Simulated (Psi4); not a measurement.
# SiNH2F2 (SMILES [NH][SiH](F)F) at U-r2SCAN/def2-SVPD

What is the vertical electron affinity of SiNH2F2 at U-r2SCAN/def2-SVPD? 

The results are computed with Psi4 1.11.

2 further runs of the same task are left out: 2 set aside as unsound or not needed.

### 1 The structure to begin with

SiNH2F2 has 6 atoms, charge 0, and is taken as a doublet. As SMILES, `[NH][SiH](F)F`. Geometry: relaxed at PBE0-D4/def2-TZVP. This is one conformer, not always the lowest.

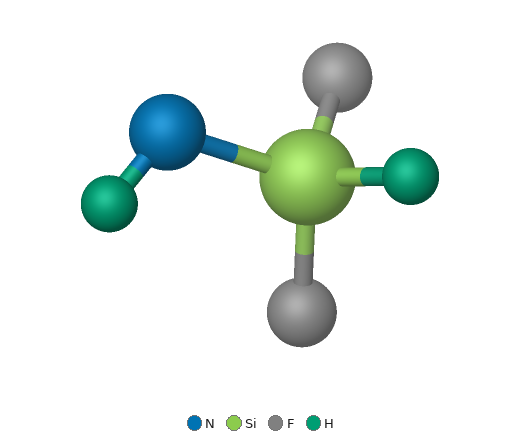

Viewed from a chosen angle; nitrogen blue, silicon green, fluorine grey, hydrogen teal.

### 2 Energy and gradient at U-r2SCAN/def2-SVPD

f2h2nsi.dat

```
memory 1600 MB

molecule {
  0 2
  N     -0.025400     1.001700    -0.903700
  Si     0.188000    -0.244900     0.273000
  F      1.578700    -0.941400    -0.004700
  F     -0.908600    -1.390200     0.207400
  H     -0.977800     1.156700    -1.236500
  H      0.187200     0.354100     1.618300
  symmetry c1
}

set {
  basis def2-SVPD
  reference uks
  puream true
  e_convergence 1e-09
  d_convergence 1e-08
  scf_type pk
  dft_radial_points 99
  dft_spherical_points 590
  maxiter 200
}

e, wfn = gradient('r2scan', return_wfn=True)
oeprop(wfn, 'LOWDIN_CHARGES', 'DIPOLE', 'MULLIKEN_CHARGES')
```

Launch:

```bash
$ psi4 -n 1 f2h2nsi.dat f2h2nsi.out
```

f2h2nsi.out:

```text
Psi4 1.11 release

gradient() will perform analytic gradient computation.

   => Loading Basis Set <=

    Name: DEF2-SVPD
    Role: ORBITAL
    Keyword: BASIS

         ---------------------------------------------------------
                                   SCF
                              UKS Reference
                        1 Threads,   1525 MiB Core
         ---------------------------------------------------------

  ==> Geometry <==

    Molecular point group: c1
    Full point group: C1

    Geometry (in Angstrom), charge = 0, multiplicity = 2:

       Center              X                  Y                   Z               Mass
    ------------   -----------------  -----------------  -----------------  -----------------
         N           -0.230760690829     1.435870729442    -0.894173353956    14.003074004430
         SI          -0.017360690829     0.189270729442     0.282526646044    27.976926534650
         F            1.373339309171    -0.507229270558     0.004826646044    18.998403162730
         F           -1.113960690829    -0.956029270558     0.216926646044    18.998403162730
         H           -1.183160690829     1.590870729442    -1.226973353956     1.007825032230
         H           -0.018160690829     0.788270729442     1.627826646044     1.007825032230

  Running in c1 symmetry.

  Rotational constants: A =      0.23946  B =      0.22821  C =      0.13326 [cm^-1]
  Rotational constants: A =   7178.93790  B =   6841.48720  C =   3994.93146 [MHz]
  Nuclear repulsion =  175.745953143268252

  Charge       = 0
  Multiplicity = 2
  Electrons    = 41
  Nalpha       = 21
  Nbeta        = 20

  ==> Algorithm <==

  SCF Algorithm Type is PK.
  DIIS enabled.
  MOM disabled.
  Fractional occupation disabled.
  Guess Type is SAD.
  Energy threshold   = 1.00e-09
  Density threshold  = 1.00e-08
  Integral threshold = 1.00e-12

  ==> Primary Basis <==

  Basis Set: DEF2-SVPD
    Blend: DEF2-SVPD
    Number of shells: 44
    Number of basis functions: 106
    Number of Cartesian functions: 114
    Spherical Harmonics?: true
    Max angular momentum: 2

  ==> DFT Potential <==

   => LibXC <=

    Version 7.1.2

   => Composite Functional: R2SCAN <=

    r2SCAN Meta-GGA XC Functional  (0.1021/acs.jpclett.0c02405)

    Deriv               =              1
    GGA                 =           TRUE
    Meta                =           TRUE

    Exchange Hybrid     =          FALSE
    MP2 Hybrid          =          FALSE

   => Exchange Functionals <=

    1.0000   XC_MGGA_X_R2SCAN

   => Correlation Functionals <=

    1.0000   XC_MGGA_C_R2SCAN

   => LibXC Density Thresholds  <==

    XC_MGGA_C_R2SCAN:  1.00E-15
    XC_MGGA_X_R2SCAN:  1.00E-11

   => Molecular Quadrature <=

    Radial Scheme          =       TREUTLER
    Pruning Scheme         =           NONE
    Nuclear Scheme         =       TREUTLER

    Blocking Scheme        =         OCTREE
    BS radius alpha        =              1
    Pruning alpha          =              1
    Radial Points          =             99
    Spherical Points       =            590
    Total Points           =         337832
    Total Blocks           =           2490
    Max Points             =            256
    Max Functions          =            104
    Weights Tolerance      =       1.00E-15

  ==> Integral Setup <==

  Using in-core PK algorithm.
   Calculation information:
      Number of atoms:                   6
      Number of AO shells:              44
      Number of primitives:             76
      Number of atomic orbitals:       114
      Number of basis functions:       106

      Integral cutoff                 1.00e-12
      Number of threads:                 1

  Performing in-core PK
  Using 32165912 doubles for integral storage.
  We computed 473833 shell quartets total.
  Whereas there are 490545 unique shell quartets.

  ==> DiskJK: Disk-Based J/K Matrices <==

    J tasked:                  Yes
    K tasked:                   No
    wK tasked:                  No
    Memory [MiB]:              963
    Schwarz Cutoff:          1E-12

  Cached 7.7% of DFT collocation blocks in 0.178 [GiB].

  Minimum eigenvalue in the overlap matrix is 5.2450904068E-04.
  Reciprocal condition number of the overlap matrix is 7.0704208923E-05.
    Using symmetric orthogonalization.

  ==> Pre-Iterations <==

  SCF Guess: Superposition of Atomic Densities via on-the-fly atomic UHF (no occupation information).

   -------------------------
    Irrep   Nso     Nmo
   -------------------------
     A        106     106
   -------------------------
    Total     106     106
   -------------------------

  ==> Iterations <==

                        Total Energy        Delta E     RMS |[F,P]|

   @UKS iter SAD:  -544.28774958375834   -5.44288e+02   0.00000e+00
   @UKS iter   1:  -544.59857420295737   -3.10825e-01   6.64160e-03 DIIS/ADIIS
   @UKS iter   2:  -544.29729131170893    3.01283e-01   1.03421e-02 DIIS/ADIIS
   @UKS iter   3:  -544.79328898541030   -4.95998e-01   5.44780e-04 DIIS/ADIIS
   @UKS iter   4:  -544.79453586593058   -1.24688e-03   3.37660e-04 DIIS/ADIIS
   @UKS iter   5:  -544.79495780280001   -4.21937e-04   1.62663e-04 DIIS/ADIIS
   @UKS iter   6:  -544.79507365019663   -1.15847e-04   2.59372e-05 DIIS
   @UKS iter   7:  -544.79508032484591   -6.67465e-06   1.13312e-05 DIIS
   @UKS iter   8:  -544.79508176260458   -1.43776e-06   8.55766e-06 DIIS
   @UKS iter   9:  -544.79508253500967   -7.72405e-07   4.07642e-06 DIIS
   @UKS iter  10:  -544.79508296998847   -4.34979e-07   1.68536e-06 DIIS
   @UKS iter  11:  -544.79508310493770   -1.34949e-07   5.80881e-07 DIIS
   @UKS iter  12:  -544.79508312326254   -1.83248e-08   2.13565e-07 DIIS
   @UKS iter  13:  -544.79508312416965   -9.07107e-10   3.41061e-08 DIIS
   @UKS iter  14:  -544.79508312418022   -1.05729e-11   1.14710e-08 DIIS
   @UKS iter  15:  -544.79508312418170   -1.47793e-12   7.56396e-09 DIIS
  Energy and wave function converged.

  ==> Post-Iterations <==

   Electrons on quadrature grid:
      Nalpha   =   20.9999997838 ; deviation = -2.162e-07
      Nbeta    =   19.9999997982 ; deviation = -2.018e-07
      Ntotal   =   40.9999995820 ; deviation = -4.180e-07

   @Spin Contamination Metric:   4.890147146E-03
   @S^2 Expected:                7.500000000E-01
   @S^2 Observed:                7.548901471E-01
   @S   Expected:                5.000000000E-01
   @S   Observed:                5.000000000E-01

    Orbital Energies [Eh]
    ---------------------

    Alpha Occupied:

       1A    -65.927618     2A    -24.516753     3A    -24.514792
       4A    -14.225560     5A     -5.304471     6A     -3.652044
       7A     -3.649800     8A     -3.647340     9A     -1.165077
      10A     -1.145372    11A     -0.832487    12A     -0.545913
      13A     -0.479539    14A     -0.465249    15A     -0.455556
      16A     -0.422763    17A     -0.409624    18A     -0.397694
      19A     -0.367448    20A     -0.326310    21A     -0.301841

    Alpha Virtual:

      22A      0.016964    23A      0.022070    24A      0.035406
      25A      0.067715    26A      0.099974    27A      0.116660
      28A      0.137926    29A      0.160855    30A      0.171431
      31A      0.175890    32A      0.188505    33A      0.197265
      34A      0.207058    35A      0.225830    36A      0.234302
      37A      0.254566    38A      0.263408    39A      0.272732
      40A      0.292026    41A      0.295076    42A      0.320292
      43A      0.360322    44A      0.382370    45A      0.397349
      46A      0.403409    47A      0.436686    48A      0.445702
      49A      0.462070    50A      0.473129    51A      0.510712
      52A      0.535319    53A      0.550134    54A      0.584106
      55A      0.631194    56A      0.650791    57A      0.668097
      58A      0.678326    59A      0.689272    60A      0.716248
      61A      0.736420    62A      0.775949    63A      0.816807
      64A      0.834498    65A      0.877353    66A      0.887068
      67A      0.944415    68A      0.971825    69A      0.974056
      70A      0.995128    71A      1.008637    72A      1.033648
      73A      1.060849    74A      1.096165    75A      1.151562
      76A      1.292629    77A      1.406750    78A      1.444345
      79A      1.529373    80A      1.565246    81A      1.612815
      82A      1.745638    83A      1.778116    84A      1.785133
      85A      1.799495    86A      1.816766    87A      1.975224
      88A      2.051176    89A      2.128971    90A      2.186188
      91A      2.234082    92A      2.355088    93A      2.500648
      94A      2.561714    95A      2.730835    96A      3.321778
      97A      3.329232    98A      3.332841    99A      3.339003
     100A      3.349802   101A      3.365002   102A      3.381232
     103A      3.393017   104A      3.421161   105A      3.558735
     106A      3.663926

    Beta Occupied:

       1A    -65.927824     2A    -24.516675     3A    -24.514519
       4A    -14.203388     5A     -5.304629     6A     -3.652229
       7A     -3.650055     8A     -3.647627     9A     -1.164692
      10A     -1.144992    11A     -0.771531    12A     -0.542275
      13A     -0.476817    14A     -0.460484    15A     -0.451288
      16A     -0.418579    17A     -0.407971    18A     -0.396837
      19A     -0.355918    20A     -0.281950

    Beta Virtual:

      21A     -0.188104    22A      0.021811    23A      0.028582
      24A      0.045395    25A      0.074163    26A      0.105850
      27A      0.131896    28A      0.140188    29A      0.165169
      30A      0.175854    31A      0.181028    32A      0.193105
      33A      0.208628    34A      0.214756    35A      0.231214
      36A      0.241665    37A      0.259975    38A      0.267180
      39A      0.278772    40A      0.299565    41A      0.309454
      42A      0.326763    43A      0.365622    44A      0.390669
      45A      0.405360    46A      0.417705    47A      0.444663
      48A      0.457729    49A      0.476557    50A      0.480163
      51A      0.522082    52A      0.543422    53A      0.561700
      54A      0.591106    55A      0.634643    56A      0.658615
      57A      0.672109    58A      0.681452    59A      0.694820
      60A      0.719639    61A      0.739530    62A      0.785844
      63A      0.822083    64A      0.837964    65A      0.882275
      66A      0.896161    67A      0.947723    68A      0.973981
      69A      0.976800    70A      1.005588    71A      1.010865
      72A      1.045822    73A      1.115746    74A      1.138072
      75A      1.164036    76A      1.314545    77A      1.413673
      78A      1.448604    79A      1.537206    80A      1.571578
      81A      1.617437    82A      1.748814    83A      1.780759
      84A      1.787786    85A      1.805853    86A      1.819982
      87A      1.978379    88A      2.053430    89A      2.151859
      90A      2.191895    91A      2.241467    92A      2.419016
      93A      2.555227    94A      2.622177    95A      2.753701
      96A      3.322342    97A      3.329889    98A      3.333102
      99A      3.339628   100A      3.350941   101A      3.365534
     102A      3.381653   103A      3.394043   104A      3.421774
     105A      3.559291   106A      3.664978

    Final Occupation by Irrep:
              A
    DOCC [    20 ]
    SOCC [     1 ]
    NA   [    21 ]
    NB   [    20 ]

  @UKS Final Energy:  -544.79508312418170

   => Energetics <=

    Nuclear Repulsion Energy =            175.7459531432682525
    One-Electron Energy =               -1104.3132029805726688
    Two-Electron Energy =                 433.1832629366062406
    DFT Exchange-Correlation Energy =     -49.4110962234835185
    Empirical Dispersion Energy =           0.0000000000000000
    VV10 Nonlocal Energy =                  0.0000000000000000
    Total Energy =                       -544.7950831241817014

  UHF NO Occupations:
  HONO-2 :   19  A 1.9996997
  HONO-1 :   20  A 1.9982872
  HONO-0 :   21  A 1.0000000
  LUNO+0 :   22  A 0.0017128
  LUNO+1 :   23  A 0.0003003
  LUNO+2 :   24  A 0.0002346
  LUNO+3 :   25  A 0.0001922

Computation Completed

Properties will be evaluated at   0.000000,   0.000000,   0.000000 [a0]

Properties computed using the SCF density matrix

 Multipole Moments:

 ------------------------------------------------------------------------------------
     Multipole            Electronic (a.u.)      Nuclear  (a.u.)        Total (a.u.)
 ------------------------------------------------------------------------------------

 L = 1.  Multiply by 2.5417464519 to convert [e a0] to [Debye]
 Dipole X            :          0.7784884           -1.3705963           -0.5921079
 Dipole Y            :         -3.2061186            3.6106995            0.4045810
 Dipole Z            :         -0.0459053            0.1753524            0.1294470
 Magnitude           :                                                    0.7287208

 ------------------------------------------------------------------------------------

	total time  =         48 seconds =       0.80 minutes

         ------------------------------------------------------------
                                   SCF GRAD
         ------------------------------------------------------------

  ==> Geometry <==

    Molecular point group: c1
    Full point group: C1

    Geometry (in Angstrom), charge = 0, multiplicity = 2:

       Center              X                  Y                   Z               Mass
    ------------   -----------------  -----------------  -----------------  -----------------
         N           -0.230760690829     1.435870729442    -0.894173353956    14.003074004430
         SI          -0.017360690829     0.189270729442     0.282526646044    27.976926534650
         F            1.373339309171    -0.507229270558     0.004826646044    18.998403162730
         F           -1.113960690829    -0.956029270558     0.216926646044    18.998403162730
         H           -1.183160690829     1.590870729442    -1.226973353956     1.007825032230
         H           -0.018160690829     0.788270729442     1.627826646044     1.007825032230

  Nuclear repulsion =  175.745953143268252

  ==> Basis Set <==

  Basis Set: DEF2-SVPD
    Blend: DEF2-SVPD
    Number of shells: 44
    Number of basis functions: 106
    Number of Cartesian functions: 114
    Spherical Harmonics?: true
    Max angular momentum: 2

  ==> DirectJKGrad: Integral-Direct SCF Gradients <==

    Gradient:                    1
    J tasked:                  Yes
    K tasked:                   No
    wK tasked:                  No
    Integrals threads:           1
    Schwarz Cutoff:          1E-12

  ==> DFT Potential <==

   => LibXC <=

    Version 7.1.2

   => Composite Functional: R2SCAN <=

    r2SCAN Meta-GGA XC Functional  (0.1021/acs.jpclett.0c02405)

    Deriv               =              1
    GGA                 =           TRUE
    Meta                =           TRUE

    Exchange Hybrid     =          FALSE
    MP2 Hybrid          =          FALSE

   => Exchange Functionals <=

    1.0000   XC_MGGA_X_R2SCAN

   => Correlation Functionals <=

    1.0000   XC_MGGA_C_R2SCAN

   => LibXC Density Thresholds  <==

    XC_MGGA_C_R2SCAN:  1.00E-15
    XC_MGGA_X_R2SCAN:  1.00E-11

   => Molecular Quadrature <=

    Radial Scheme          =       TREUTLER
    Pruning Scheme         =           NONE
    Nuclear Scheme         =       TREUTLER

    Blocking Scheme        =         OCTREE
    BS radius alpha        =              1
    Pruning alpha          =              1
    Radial Points          =             99
    Spherical Points       =            590
    Total Points           =         337832
    Total Blocks           =           2490
    Max Points             =            256
    Max Functions          =            104
    Weights Tolerance      =       1.00E-15

  -Total Gradient:
     Atom            X                  Y                   Z
    ------   -----------------  -----------------  -----------------
       1       -0.002342411155    -0.004091380863     0.003040270982
       2        0.004526451366    -0.026322435515    -0.008150272373
       3       -0.024885525057     0.012748254331     0.004621476979
       4        0.018929673417     0.020490868337     0.000777415027
       5        0.003806739276    -0.001607768326     0.001933959098
       6       -0.000018398892    -0.000921854851    -0.002078309984

	total time  =          6 seconds =       0.10 minutes

Properties will be evaluated at   0.000000,   0.000000,   0.000000 [a0]
OEProp: No title given, name of density matrix used for the following properties is 'SCF alpha density'

 Multipole Moments:

 ------------------------------------------------------------------------------------
     Multipole            Electronic (a.u.)      Nuclear  (a.u.)        Total (a.u.)
 ------------------------------------------------------------------------------------

 L = 1.  Multiply by 2.5417464519 to convert [e a0] to [Debye]
 Dipole X            :          0.7784884           -1.3705963           -0.5921079
 Dipole Y            :         -3.2061186            3.6106995            0.4045810
 Dipole Z            :         -0.0459053            0.1753524            0.1294470
 Magnitude           :                                                    0.7287208

 ------------------------------------------------------------------------------------
  Mulliken Charges: (a.u.)
   Center  Symbol    Alpha    Beta     Spin     Total
       1     N     4.09806  3.10321  0.99484 -0.20127
       2    SI     6.20056  6.19407  0.00648  1.60537
       3     F     4.82668  4.82813 -0.00145 -0.65481
       4     F     4.82821  4.82731  0.00090 -0.65552
       5     H     0.47212  0.50199 -0.02988  0.02589
       6     H     0.57438  0.54528  0.02910 -0.11966

   Total alpha = 21.00000, Total beta = 20.00000, Total charge = -0.00000

  Lowdin Charges: (a.u.)
   Center  Symbol    Alpha    Beta     Spin     Total
       1     N     3.91325  3.05030  0.86295  0.03645
       2    SI     6.58394  6.52244  0.06150  0.89361
       3     F     4.68891  4.68207  0.00684 -0.37099
       4     F     4.69146  4.68962  0.00184 -0.38107
       5     H     0.58446  0.54128  0.04317 -0.12574
       6     H     0.53798  0.51429  0.02369 -0.05227

  Total alpha = 21.00000, Total beta = 20.00000, Total charge = -0.00000

    Psi4 run time: 0:00:54.15
```

Wall time 55 s (1 thread of Intel Xeon 6975P-C (Granite Rapids), shared host); peak memory 0.65 GiB.

(Continued in part 2 of 2.)
